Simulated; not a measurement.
# The perfect (4,1) C nanotube, part 3 of 4

Wanted: the relaxed geometry and the bands of the (4,1) C nanotube.

DFT PBE, plane waves, PAW; relaxation of a wire's period (the session's first sound run).

So far. Step 5 (Levels at the same atoms, level PBEsol, cutoff 420 eV): Bands cross the Fermi level, as under PBE at the relaxed period. Step 6 (Another level of theory, level r2SCAN, cutoff 500 eV): Bands cross the Fermi level, as under PBE at the relaxed period.

### Step 7. At a strained period, period over the relaxed period 0.94, k-mesh 1×1×10

This step: DFT PBE, plane waves, PAW; relaxation at a fixed period.

The period is set to 0.94 times the relaxed one and the atoms relax within it: strain changes bond lengths and angles, which shifts the bands against each other. Against the first PBE run of this kind, the mesh along the wire has 10 points against 13.

The cell differs from the one that the last finished run ended in (c 6.501 → 6.111 Å).

input.yaml

```yaml
crystal:
  lattice:
    - [10.388, 0.0, 0.0]
    - [0.0, 10.378, 0.0]
    - [0.0, 0.0, 6.1107824424]
  atoms:
    - { symbol: C, position: [0.409339535, 0.657144124, 0.99876104] }
    - { symbol: C, position: [0.68127666, 0.499981494, 0.001232433] }
    - { symbol: C, position: [0.326738779, 0.446493995, 0.070193176] }
    - { symbol: C, position: [0.540329079, 0.676905042, 0.072662977] }
    - { symbol: C, position: [0.336642381, 0.578721068, 0.144095224] }
    - { symbol: C, position: [0.513524568, 0.319014888, 0.141623909] }
    - { symbol: C, position: [0.386946282, 0.358100103, 0.215527683] }
    - { symbol: C, position: [0.679248837, 0.472922578, 0.213052981] }
    - { symbol: C, position: [0.566235129, 0.668904865, 0.284476937] }
    - { symbol: C, position: [0.613024505, 0.358102663, 0.286957035] }
    - { symbol: C, position: [0.350196997, 0.602221691, 0.355901481] }
    - { symbol: C, position: [0.663323251, 0.578729185, 0.358381524] }
    - { symbol: C, position: [0.367076195, 0.376555448, 0.427328617] }
    - { symbol: C, position: [0.459634325, 0.676901673, 0.429804983] }
    - { symbol: C, position: [0.318688597, 0.499980668, 0.501232433] }
    - { symbol: C, position: [0.590625721, 0.342818038, 0.49876104] }
    - { symbol: C, position: [0.459636178, 0.32305712, 0.572662977] }
    - { symbol: C, position: [0.673226477, 0.553468167, 0.570193176] }
    - { symbol: C, position: [0.486440689, 0.680947274, 0.641623909] }
    - { symbol: C, position: [0.663322875, 0.421241094, 0.644095224] }
    - { symbol: C, position: [0.32071642, 0.527039584, 0.713052981] }
    - { symbol: C, position: [0.613018975, 0.641862059, 0.715527683] }
    - { symbol: C, position: [0.386940752, 0.641859499, 0.786957035] }
    - { symbol: C, position: [0.433730127, 0.331057297, 0.784476937] }
    - { symbol: C, position: [0.336642005, 0.421232976, 0.858381524] }
    - { symbol: C, position: [0.64976826, 0.397740471, 0.855901481] }
    - { symbol: C, position: [0.540330931, 0.323060489, 0.929804983] }
    - { symbol: C, position: [0.632889062, 0.623406713, 0.927328617] }
kpoints:
  mp_grid: { grid: [1, 1, 10] }
  band_path: { path: ["Γ", Z], npoints: 50 }
scf:
  occupations: { method: fermi_dirac, width: 0.05 }
hamiltonian:
  xc: pbe
relax:
  max_steps: 40
  f_tol: 0.02
output:
  stress: true
```

Command:

```bash
$ dft run input.yaml --threads 8 --pin off --max-ram 16384MiB --backend cpu --events-out ev --progress --plain --runs-dir out
```

Numbers of over 12 decimals in the logs are rounded to 6 here.

Output:

```text
Warning: output.stress: scf.convergence.dr2_threshold = 1e-7 eV (the SCF's general default) is looser than the 2.8e-9 eV advised for a printed stress (1e-10 eV for each atom of the cell: 28). What an SCF threshold leaves in a stress goes as its square root, and in the free energy as the threshold itself, and one threshold admits the most on a small cell: [figures from the program's tests cut] Every solve of this run  [...]
[...]
Crystal: 28 atoms, lattice volume = 658.783 Å³
Basis set: ecut = 420 eV, 12865 PW (Γ), exchange–correlation on 144×144×90 points (8 copies of the dense FFT grid, shifted against one another)
Bands: 84, of which v1, the nominal top of the filled ones, is band 56 counted from 1 (55 counted from 0)
Symmetry: 2 space group operations
[...]
k-points: 6 of 10 (time reversal used)
[...]
SCF iter   1: F=—  HF=-7006.546543 eV  |F-HF|=—  |Δ(HF+E_count)|=         —  Δρ=8.46e-3  dr2=2.95e-1  ethr=1.77e-3  ⟨swp⟩=11.0  Hψ=3087  notcnv=0  defer=81
[...]
SCF iter   6: F=-7006.511771 eV  HF=-7006.511771 eV  |F-HF|=1.26e-7  |Δ(HF+E_count)|=   3.62e-6  Δρ=4.88e-6  dr2=1.74e-7  ethr=8.81e-9  ⟨swp⟩=3.0  Hψ=1673  notcnv=0
SCF 1 converged in 6 iterations: F = -7006.511771 eV  dr2 = 1.74e-7
[...]
relax step   1: F+E_penalty+E_count = -7006.51177144 eV  Δ(F+E_penalty+E_count) = +0.000e0 eV  max|allowed force component| = 1.584e0 eV/Å  Δτ_max = 0.0000 Å  (6 SCF iters, dr2 threshold 1.00e-5 eV, accepted)
[...]
SCF iter   5: F=-7006.906257 eV  HF=-7006.906256 eV  |F-HF|=6.82e-7  |Δ(HF+E_count)|=   5.99e-6  Δρ=1.01e-5  dr2=4.54e-7  ethr=1.53e-8  ⟨swp⟩=4.0  Hψ=1376  notcnv=0
SCF 2 converged in 5 iterations: F = -7006.906257 eV  dr2 = 4.54e-7
[...]
relax step   2: F+E_penalty+E_count = -7006.90625686 eV  Δ(F+E_penalty+E_count) = -3.945e-1 eV  max|allowed force component| = 6.408e-1 eV/Å  Δτ_max = 0.0225 Å  (5 SCF iters, dr2 threshold 1.00e-4 eV, accepted)
SCF iter   1: F=—  HF=-7006.979690 eV  |F-HF|=—  |Δ(HF+E_count)|=         —  Δρ=2.48e-3  dr2=3.27e-2  ethr=3.14e-4  ⟨swp⟩=3.7  Hψ=1088  notcnv=0  defer=127
[...]
SCF iter   4: F=-7006.969782 eV  HF=-7006.969781 eV  |F-HF|=9.89e-7  |Δ(HF+E_count)|=   4.62e-5  Δρ=2.94e-5  dr2=4.34e-6  ethr=2.29e-8  ⟨swp⟩=3.2  Hψ=1905  notcnv=0
SCF 3 converged in 4 iterations: F = -7006.969782 eV  dr2 = 4.34e-6
[...]
relax step   3: F+E_penalty+E_count = -7006.96978165 eV  Δ(F+E_penalty+E_count) = -6.352e-2 eV  max|allowed force component| = 2.520e-2 eV/Å  Δτ_max = 0.0099 Å  (4 SCF iters, dr2 threshold 2.57e-5 eV, accepted)
[...]
relax step   4: F+E_penalty+E_count = -7006.96978270 eV  Δ(F+E_penalty+E_count) = -1.043e-6 eV  max|allowed force component| = 2.484e-2 eV/Å  Δτ_max = 0.0000 Å  (4 SCF iters, accepted)
SCF iter   1: F=—  HF=-7006.969687 eV  |F-HF|=—  |Δ(HF+E_count)|=         —  Δρ=9.26e-5  dr2=3.79e-5  ethr=2.27e-7  ⟨swp⟩=2.0  Hψ=959  notcnv=0  defer=125
[...]
SCF iter   4: F=-7006.969913 eV  HF=-7006.969913 eV  |F-HF|=2.68e-9  |Δ(HF+E_count)|=   1.08e-7  Δρ=1.06e-6  dr2=2.48e-9  ethr=8.93e-11  ⟨swp⟩=5.0  Hψ=1780  notcnv=0
SCF 5 converged in 4 iterations: F = -7006.969913 eV  dr2 = 2.48e-9
relax step   5: F+E_penalty+E_count = -7006.96991336 eV  Δ(F+E_penalty+E_count) = -1.307e-4 eV  max|allowed force component| = 4.781e-3 eV/Å  Δτ_max = 0.0003 Å  (4 SCF iters, accepted)
[...]
the band table was solved once a step of the walk had ended and its energy, with any forces and stress, was formed, with the checks that follow a solve (3618 applications of the Hamiltonian). They found nothing against the state; the energy, forces and stress were not computed again (output.eigenvalues in the input reference)
[...]
SCF converged after 4 iterations
Free energy (F): -7006.969913 eV
[...]
Internal energy: -7006.932244 eV  (E = F + TS)
E sigma→0 (E₀):  -7006.951079 eV
Entropy (-TS):   -0.037669 eV (-1.345 meV/atom)
Fermi energy:    -0.614568 eV
[...]
--- Forces (eV/Å), atoms counted from 1 ---
  atom   1  C      0.00379315     0.00257979    -0.00174164
  atom   2  C      0.00024554     0.00478105     0.00163589
  atom   3  C     -0.00170006     0.00441043    -0.00164528
  atom   4  C     -0.00450067     0.00138652     0.00166194
  atom   5  C     -0.00231663    -0.00405912     0.00163869
  atom   6  C     -0.00469216    -0.00065193    -0.00165119
  atom   7  C      0.00339494    -0.00310779     0.00176776
  atom   8  C     -0.00049902    -0.00476834    -0.00163531
  atom   9  C      0.00451666    -0.00149230    -0.00181140
  atom  10  C      0.00381563     0.00268115     0.00184314
  atom  11  C      0.00239497     0.00399990    -0.00180375
  atom  12  C     -0.00180123     0.00433564     0.00178264
  atom  13  C     -0.00333862     0.00318555    -0.00178478
  atom  14  C     -0.00472622    -0.00080599     0.00174227
  atom  15  C     -0.00024554    -0.00478105     0.00163589
  atom  16  C     -0.00379315    -0.00257979    -0.00174164
  atom  17  C      0.00450067    -0.00138652     0.00166194
  atom  18  C      0.00170006    -0.00441043    -0.00164528
  atom  19  C      0.00469216     0.00065193    -0.00165119
  atom  20  C      0.00231663     0.00405912     0.00163869
  atom  21  C      0.00049902     0.00476834    -0.00163531
  atom  22  C     -0.00339494     0.00310779     0.00176776
  atom  23  C     -0.00381563    -0.00268115     0.00184314
  atom  24  C     -0.00451666     0.00149230    -0.00181140
  atom  25  C      0.00180123    -0.00433564     0.00178264
  atom  26  C     -0.00239497    -0.00399990    -0.00180375
  atom  27  C      0.00472622     0.00080599     0.00174227
  atom  28  C      0.00333862    -0.00318555    -0.00178478
  max |Σ_I F_I| component: 2.03e-6 eV/Å
--- Stress (GPa, compression-positive) ---
       -0.010086      -0.000288       0.000000
       -0.000288      -0.010175       0.000000
        0.000000       0.000000      22.669289
  P = ⅓ Tr σ = 7.5497 GPa (75.497 kbar)
--- Band table (eV; the first three rows and the last of 6) ---
  k-point 0: bands = [... 52 lower, -2.6027, -1.9219, -1.1917, -1.1914, 0.8678, 0.8692, 1.0906, 1.1009, ... 24 higher]
  k-point 1: bands = [... 52 lower, -2.7116, -1.9764, -1.5418, -0.8513, 0.5307, 0.5447, 1.2112, 1.3015, ... 24 higher]
  k-point 2: bands = [... 52 lower, -2.4249, -2.1249, -1.8836, -0.5563, -0.0490, 0.2267, 1.0790, 1.5792, ... 24 higher]
  k-point 5: bands = [... 52 lower, -1.9849, -1.9849, -0.8667, -0.8667, -0.8621, -0.8621, 1.1737, 1.1737, ... 24 higher]
--- Relaxed structure (5 steps of the walk, 5 accepted, 0 SCFs on fresh bases) ---
  F+E_penalty+E_count = -7006.96991336 eV   max|allowed force component| = 4.781e-3 eV/Å
  atoms:
    - { symbol: C, position: [0.408264, 0.659807, 1.000833] }
    - { symbol: C, position: [0.684101, 0.500382, -0.000833781] }
    - { symbol: C, position: [0.323910, 0.446042, 0.072261] }
    - { symbol: C, position: [0.540568, 0.679763, 0.070597] }
    - { symbol: C, position: [0.333909, 0.579595, 0.142024] }
    - { symbol: C, position: [0.513336, 0.316160, 0.143690] }
    - { symbol: C, position: [0.385487, 0.355632, 0.213455] }
    - { symbol: C, position: [0.681982, 0.472105, 0.215121] }
    - { symbol: C, position: [0.567639, 0.671398, 0.286547] }
    - { symbol: C, position: [0.615101, 0.356129, 0.284887] }
    - { symbol: C, position: [0.348077, 0.604147, 0.357971] }
    - { symbol: C, position: [0.665702, 0.580315, 0.356312] }
    - { symbol: C, position: [0.364729, 0.374915, 0.429401] }
    - { symbol: C, position: [0.458617, 0.679573, 0.427736] }
    - { symbol: C, position: [0.315865, 0.499580, 0.499166] }
    - { symbol: C, position: [0.591702, 0.340155, 0.500833] }
    - { symbol: C, position: [0.459397, 0.320200, 0.570597] }
    - { symbol: C, position: [0.676056, 0.553921, 0.572261] }
    - { symbol: C, position: [0.486629, 0.683802, 0.643690] }
    - { symbol: C, position: [0.666056, 0.420367, 0.642024] }
    - { symbol: C, position: [0.317983, 0.527857, 0.715121] }
    - { symbol: C, position: [0.614478, 0.644331, 0.713455] }
    - { symbol: C, position: [0.384865, 0.643833, 0.784887] }
    - { symbol: C, position: [0.432327, 0.328564, 0.786547] }
    - { symbol: C, position: [0.334263, 0.419647, 0.856312] }
    - { symbol: C, position: [0.651888, 0.395816, 0.857971] }
    - { symbol: C, position: [0.541349, 0.320389, 0.927736] }
    - { symbol: C, position: [0.635236, 0.625047, 0.929401] }
```

Run time: 55 s. Hardware: 8 threads of Arm Neoverse V1, shared host; peak memory 3.4 GiB; 7.2 min of CPU time.

Step by step:

| step | energy less that of the first step (eV) | largest force component (eV/Å) |
| --- | --- | --- |
| 1 | 0.0000 | 1.5841 |
| 2 | -0.3945 | 0.6408 |
| 3 | -0.4580 | 0.0252 |
| 4 | -0.4580 | 0.0248 |
| 5 | -0.4581 | 0.0048 |

Forces are held to the 2 operations that the run works with; a distortion that breaks them can't arise in this run.

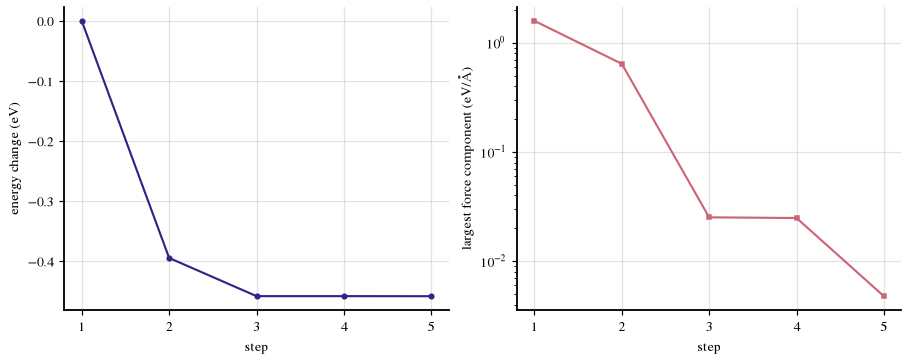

Energy and largest force along the relaxation.

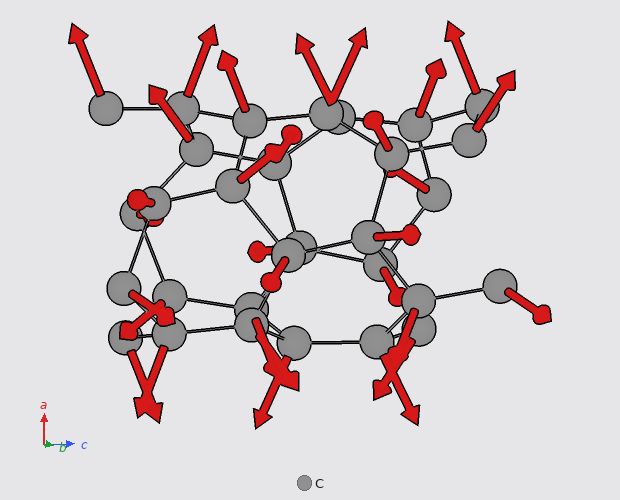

Displacements in the relaxation, exaggerated; the longest in the cell stands for 0.03 Å. Some periodic images of atoms are drawn too.

The atoms that moved most (Å):

| atom | dx | dy | dz | length |
| --- | --- | --- | --- | --- |
| C16 | 0.011 | -0.028 | 0.013 | 0.032 |
| C1 | -0.011 | 0.028 | 0.013 | 0.032 |
| C20 | 0.028 | -0.009 | -0.013 | 0.032 |
| C5 | -0.028 | 0.009 | -0.013 | 0.032 |
| C7 | -0.015 | -0.026 | -0.013 | 0.032 |
| C22 | 0.015 | 0.026 | -0.013 | 0.032 |
| C18 | 0.029 | 0.005 | 0.013 | 0.032 |
| C3 | -0.029 | -0.005 | 0.013 | 0.032 |

Final coordinates:

```
C
1.0
    10.38800    0.00000    0.00000
     0.00000   10.37800    0.00000
     0.00000    0.00000    6.11078
C
28
Direct
  0.40826 0.65981 0.00083
  0.68410 0.50038 0.99917
  0.32391 0.44604 0.07226
  0.54057 0.67976 0.07060
  0.33391 0.57959 0.14202
  0.51334 0.31616 0.14369
  0.38549 0.35563 0.21345
  0.68198 0.47210 0.21512
  0.56764 0.67140 0.28655
  0.61510 0.35613 0.28489
  0.34808 0.60415 0.35797
  0.66570 0.58032 0.35631
  0.36473 0.37491 0.42940
  0.45862 0.67957 0.42774
  0.31586 0.49958 0.49917
  0.59170 0.34015 0.50083
  0.45940 0.32020 0.57060
  0.67606 0.55392 0.57226
  0.48663 0.68380 0.64369
  0.66606 0.42037 0.64202
  0.31798 0.52786 0.71512
  0.61448 0.64433 0.71345
  0.38486 0.64383 0.78489
  0.43233 0.32856 0.78655
  0.33426 0.41965 0.85631
  0.65189 0.39582 0.85797
  0.54135 0.32039 0.92774
  0.63524 0.62505 0.92940
```

This step gave:

```
energy at zero smearing : -7006.9511 eV
```

The electronic bands at the labelled points (eV, zero at the Fermi level):

| point | band 53 | band 54 | band 55 | band 56 | band 57 | band 58 | band 59 | band 60 |
| --- | --- | --- | --- | --- | --- | --- | --- | --- |
| Γ | -1.99 | -1.31 | -0.58 | -0.58 | 1.48 | 1.48 | 1.71 | 1.72 |
| Z | -1.37 | -1.37 | -0.25 | -0.25 | -0.25 | -0.25 | 1.79 | 1.79 |

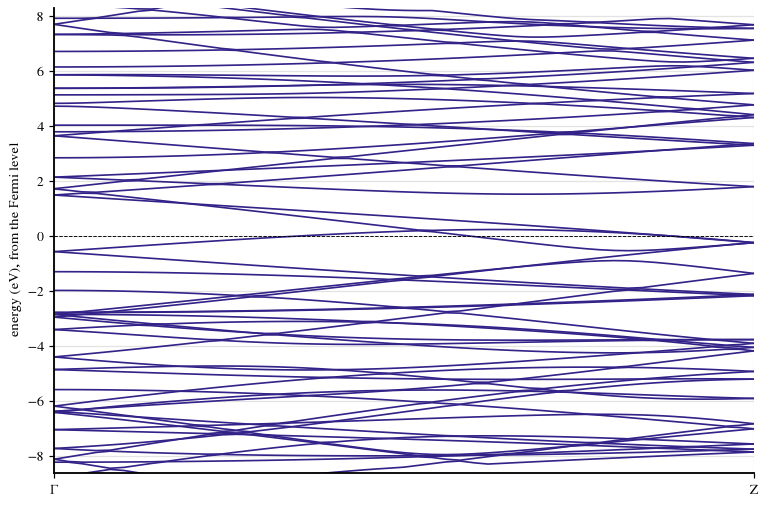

Electronic bands along the path.

Bands cross the Fermi level, as under PBE at the relaxed period.

### Step 8. Strain along the wire, period over the relaxed period 1.03, k-mesh 1×1×9

The period is set to 1.03 times the relaxed one and the atoms relax within it: strain changes bond lengths and angles, which shifts the bands against each other. Against the first PBE run of this kind, the mesh along the wire has 9 points against 13.

The cell differs from the one that the last finished run ended in (c 6.111 → 6.696 Å).

input.yaml: that of step 7 with these lines changed.

```diff
@@ -4,3 +4,3 @@
     - [0.0, 10.378, 0.0]
-    - [0.0, 0.0, 6.1107824424]
+    - [0.0, 0.0, 6.695857357]
   atoms:
@@ -35,3 +35,3 @@
 kpoints:
-  mp_grid: { grid: [1, 1, 10] }
+  mp_grid: { grid: [1, 1, 9] }
   band_path: { path: ["Γ", Z], npoints: 50 }
```

Output:

```text
[...]
Crystal: 28 atoms, lattice volume = 721.858 Å³
Basis set: ecut = 420 eV, 14155 PW (Γ), exchange–correlation on 144×144×90 points (8 copies of the dense FFT grid, shifted against one another)
Bands: 84, of which v1, the nominal top of the filled ones, is band 56 counted from 1 (55 counted from 0)
Symmetry: 2 space group operations
[...]
- { symbol: C, position: [0.513506, 0.320182, 0.140966] }
    - { symbol: C, position: [0.387623, 0.359055, 0.216190] }
    - { symbol: C, position: [0.678111, 0.473161, 0.212393] }
[...]
- { symbol: C, position: [0.337665, 0.421798, 0.859043] }
    - { symbol: C, position: [0.648842, 0.398451, 0.855240] }
    - { symbol: C, position: [0.540008, 0.324181, 0.930466] }
    - { symbol: C, position: [0.631989, 0.622660, 0.926667] }
[key lines of the parts left out:]
SCF converged after 5 iterations
Free energy (F): -7009.227259 eV
Fermi energy:    -0.863210 eV
P = ⅓ Tr σ = -3.1160 GPa (-31.160 kbar)
```

The job ended after 59 s (8 threads; peak memory 3.6 GiB).

[end of part 3 of 4]

[Logs are printed without paths, hosts, clocks, repeated set-up lines and the standing remarks that a program may print on its own settings, such as how far it seeks lower states.]

[Hosts, paths, dates, database ids (printed as entryN), source tags and the programs' standing remarks are cut or masked in the printed files.]
